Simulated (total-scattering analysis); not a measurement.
# Pair distribution function of liquid P

64 atoms of liquid P at 1350 K were simulated by ab initio molecular dynamics, DFT, PBE, plane waves, PAW, Nose-Hoover chain, no spin, fixed volume, run in the unnamed code. The density is 1.70 g/cm³. All curves are averages over 0.7 ps. That is long enough for bond lengths and angles, too short for slow changes of the network. How it was made: a classical melt of Si with the elements renamed and the cell rescaled, run at 1350 K first.

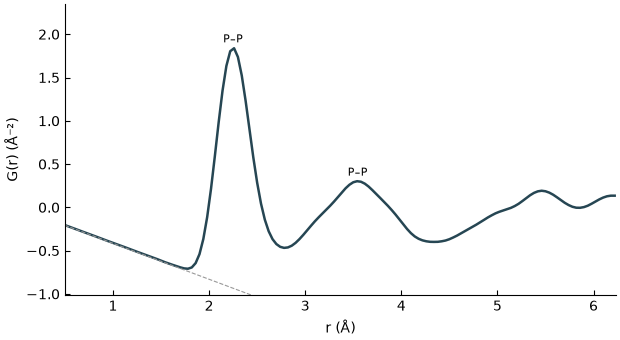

The first peak marks the nearest neighbours, whose g(r) is highest at 2.23 Å; up to the first minimum of g(r), at 2.76 Å, there are 3.1 of them. g(r) is still 0.6 there, so the count depends on where the shell is taken to end. Further peaks are lower, because the order fades with distance. At small r no two atoms meet, and G(r) follows −4πρ₀r (dashed) with ρ₀ = 0.0331 atoms per Å³. Measured curves are checked by that slope. The curve includes the broadening of a measurement up to Q = 20 Å⁻¹ with a Lorch window.

The run (unnamed code, dynamics of 493 steps, PBE, P, 64 atoms, k-mesh 1×1×1, cutoff 420 eV) took 54 min on 4 threads of Arm Neoverse V2, shared host.
